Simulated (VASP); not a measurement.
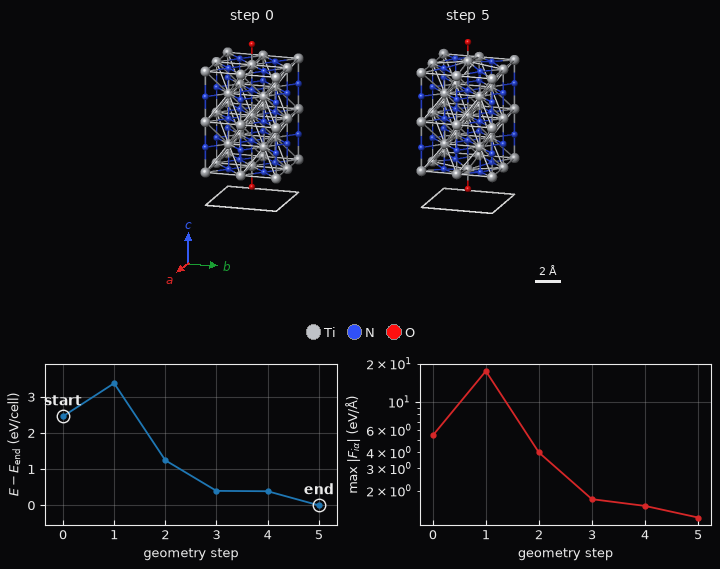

First and last geometry of a relaxation of a slab of composition Ti10N10O, with the history of the run. The picture is a ball-and-stick view of the cell of the calculation, outlined in the plane, without the vacuum (origin shifted), seen slightly off an axis.

The run lets the atoms move in a fixed cell.

Computed with Kohn-Sham DFT of a periodic cell, PBE, VASP PAW PBE potentials, recommended in VASP.

The input:
```
SYSTEM = Ti10N10O
PREC = Accurate
ENCUT = 520
EDIFF = 1E-7
ISMEAR = 1
SIGMA = 0.1
LREAL = .FALSE.
LASPH = .TRUE.
NELM = 100
ALGO = Normal
ISIF = 2
LWAVE = .FALSE.
LCHARG = .FALSE.
GGA = PE
IBRION = 2
NSW = 60
EDIFFG = -0.01
```

Run as
```bash
cat potpaw_PBE.64/Ti_sv/POTCAR potpaw_PBE.64/N/POTCAR potpaw_PBE.64/O/POTCAR > POTCAR
mpirun -np 8 vasp_std > vasp.out
```

Q: Did the run converge, and what did it change?

A: The run was cut off at its time limit before the relaxation converged, so the last structure is only a point on the way. The largest moves, 0.30 Å, are those of Ti atoms. By element the largest moves are Ti 0.30 Å, O 0.18 Å, N 0.07 Å. The lattice vectors keep their values. Among the contacts that change: N–Ti 2.120 → 2.451 Å, Ti–Ti 2.998 → 3.199 Å, N–Ti 2.120 → 1.969 Å, O–Ti 1.750 → 1.625 Å. Bond angles that change, for instance: Ti–N–Ti 180.0° → 173.2°, Ti–N–Ti 90.0° → 95.6°, Ti–N–Ti 180.0° → 174.9°. After 5 geometry steps the energy has fallen by 2.462 eV per cell of the calculation. The largest force component goes from 5.4 to 1.2 eV/Å. At step 1 the optimiser overshot: the energy rose above the start, and later steps came back.

Timing: the PBE relaxation behind this (42 atoms in its input) was stopped at its time limit after 84 min of wall time on 8 MPI ranks of Intel Xeon 6975P-C (Granite Rapids). The host was shared, so the time is rough.
